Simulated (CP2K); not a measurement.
# Si2H6O2 (SMILES O[SiH2][SiH2]O) at GFN1-xTB

What is the vertical ionisation energy of Si2H6O2 at GFN1-xTB? 

Program for the calculation: CP2K 2026.2.

1 further run of the same task is left out (set aside as unsound or not needed).

## Step 1: The structure to begin with

Si2H6O2 has 10 atoms, charge 0, and is taken as a singlet. As SMILES, `O[SiH2][SiH2]O`. The coordinates come from a PBE0-D4/def2-TZVP relaxation. This is one conformer, not always the lowest.

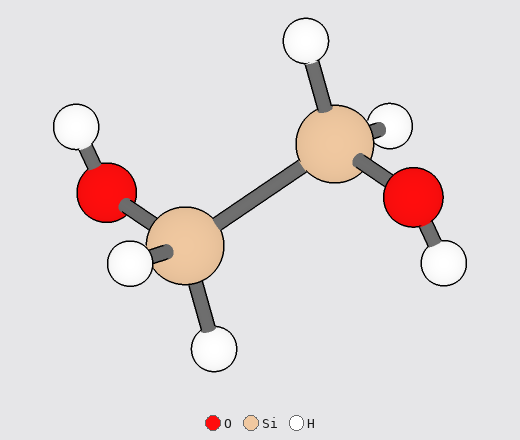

Viewed from a chosen angle; oxygen red, silicon light orange, hydrogen white.

## Step 2: A single-point energy at GFN1-xTB

molecule.xyz

```xyz
10

O     -1.023300     1.887700     1.029000
Si     0.114300     0.686000     0.959700
Si    -0.148600    -0.673600    -0.947700
O      0.987200    -1.877000    -1.014900
H     -1.013300     2.545500     0.332800
H     -0.079100    -0.112900     2.199100
H      1.498300     1.246700     0.986300
H     -1.533500    -1.232000    -0.975500
H      0.047500     0.124300    -2.187300
H      0.975700    -2.534100    -0.318000
```

mol.inp

```
&GLOBAL
  PROJECT mol
  RUN_TYPE ENERGY
  PRINT_LEVEL MEDIUM
&END

&FORCE_EVAL
  METHOD QS
  &DFT
    CHARGE 0
    MULTIPLICITY 1
    &QS
      METHOD XTB
      EPS_DEFAULT 1.0E-10
      &XTB
        GFN_TYPE 1
        CHECK_ATOMIC_CHARGES F
      &END
    &END
    &POISSON
      PERIODIC NONE
      POISSON_SOLVER ANALYTIC
    &END
    # SCF settings
    &SCF
      SCF_GUESS ATOMIC
      EPS_SCF 1.0E-07
      MAX_SCF 50
      &OT ON
        MINIMIZER DIIS
        PRECONDITIONER FULL_ALL
      &END
      &OUTER_SCF
        EPS_SCF 1.0E-07
        MAX_SCF 10
      &END
    &END
    # extra output
    &PRINT
      &MOMENTS
        PERIODIC F
        REFERENCE COM
        MAX_MOMENT 1
      &END
      &MO_CUBES
        NLUMO 5
        NHOMO -1
        WRITE_CUBE F
      &END
      &HIRSHFELD OFF
      &END
    &END
  &END
  # structure
  &SUBSYS
    &CELL
      ABC [angstrom] 11 13.1 12.4
      PERIODIC NONE
    &END
    &TOPOLOGY
      COORD_FILE_NAME molecule.xyz
      COORD_FILE_FORMAT XYZ
      &CENTER_COORDINATES
      &END
    &END
  &END
&END
```

Launch:

```
$ OMP_NUM_THREADS=1 cp2k.psmp -i mol.inp > mol.out 2>&1
```

The program printed, shortened:

```text
CP2K| version string:                                       CP2K version 2026.2
[...]
 GLOBAL| Method name                                                        CP2K
[...]
 GLOBAL| Run type                                                         ENERGY
[...]
                             - Atoms:                                         10
[...]
                             - Spherical basis functions:                     38
[...]
 Number of electrons:                                                         26
[...]
     1 OT DIIS     0.15E+00    0.0     0.09625370       -16.3277237466 -1.63E+01
[...]
    15 OT DIIS     0.15E+00    0.0     0.00000008       -16.4939009000 -2.02E-12
  *** SCF run converged in    15 steps ***
[...]
 TB_DIPOLE| Moment [Debye]         -0.00183797       0.00142037       0.00006880
 TB_DIPOLE| Derivative [a.u.]       0.00000000       0.00000000       0.00000000
[...]
 ENERGY| Total FORCE_EVAL ( QS ) energy [hartree]            -16.493900900012186
[...]
```

It took 0.38 s on 1 thread of Arm Neoverse V2, shared host.

## Step 3: The doublet cation at the same level

molecule.xyz is that of step 2.

molecule.inp

```
&GLOBAL
 PROJECT_NAME molecule
 RUN_TYPE ENERGY
 PRINT_LEVEL MEDIUM
&END GLOBAL
&FORCE_EVAL
 METHOD Quickstep
 &DFT
  CHARGE 1
  MULTIPLICITY 2
  SPIN_POLARIZED T
  &QS
   METHOD XTB
   EPS_DEFAULT 1.0E-10
   &XTB
    GFN_TYPE 1
    CHECK_ATOMIC_CHARGES F
   &END XTB
  &END QS
  &POISSON
   PERIODIC NONE
   POISSON_SOLVER ANALYTIC
  &END POISSON
  &SCF
   SCF_GUESS ATOMIC
   EPS_SCF 1.0E-07
   MAX_SCF 50
   &OT
    MINIMIZER DIIS
    PRECONDITIONER FULL_ALL
   &END OT
   &OUTER_SCF
    EPS_SCF 1.0E-07
    MAX_SCF 10
   &END OUTER_SCF
  &END SCF
  &PRINT
   &MOMENTS
    PERIODIC F
    REFERENCE COM
    MAX_MOMENT 1
   &END MOMENTS
   &MO_CUBES
    NLUMO 5
    NHOMO -1
    WRITE_CUBE F
   &END MO_CUBES
   &HIRSHFELD OFF
   &END HIRSHFELD
  &END PRINT
 &END DFT
 &SUBSYS
  &CELL
   ABC 11 13.1 12.4
   PERIODIC NONE
  &END CELL
  &TOPOLOGY
   COORD_FILE_NAME molecule.xyz
   COORD_FILE_FORMAT XYZ
   &CENTER_COORDINATES
   &END CENTER_COORDINATES
  &END TOPOLOGY
 &END SUBSYS
&END FORCE_EVAL
```

Launch:

```
$ OMP_NUM_THREADS=1 cp2k.psmp molecule.inp > molecule.out
```

The program printed, shortened:

```text
CP2K| version string:                                       CP2K version 2026.2
[...]
 GLOBAL| Method name                                                        CP2K
[...]
 GLOBAL| Run type                                                         ENERGY
[...]
                             - Atoms:                                         10
[...]
                             - Spherical basis functions:                     38
[...]
 Number of electrons:                                                         13
[...]
     1 OT DIIS     0.15E+00    0.0     0.07688156       -15.7540136400 -1.58E+01
[...]
    20 OT DIIS     0.15E+00    0.0     0.00000007       -16.0096493180 -2.31E-12
  *** SCF run converged in    20 steps ***
[...]
 TB_DIPOLE| Moment [Debye]         -0.00054231       0.00296177      -0.00126063
 TB_DIPOLE| Derivative [a.u.]       0.00000000       0.00000000       0.00000000
[...]
 ENERGY| Total FORCE_EVAL ( QS ) energy [hartree]            -16.009649317979974
[...]
```

Run time: 0.56 s. Hardware: 1 thread of Arm Neoverse V2, shared host.

## Step 4: Results

Level: GFN1-xTB.

| quantity | value |
| --- | --- |
| singlet Si2H6O2: total energy | -16.49390 Eh |
| singlet Si2H6O2: dipole moment (from atomic charges alone) | 0.00 D |
| singlet Si2H6O2: HOMO energy | -10.66 eV |
| singlet Si2H6O2: dispersion energy | -7.98 kJ/mol |
| doublet cation: total energy | -16.00965 Eh |
| doublet cation: HOMO energy (highest over α and β) | -15.73 eV |
| doublet cation: dispersion energy | -7.98 kJ/mol |
| vertical ionisation energy (to the doublet cation) | 13.177 eV |

**Reading.** Removing an electron at fixed nuclei costs 13.18 eV (1271 kJ/mol). No empirical shift is applied, and without it xTB methods put this difference several eV too high.
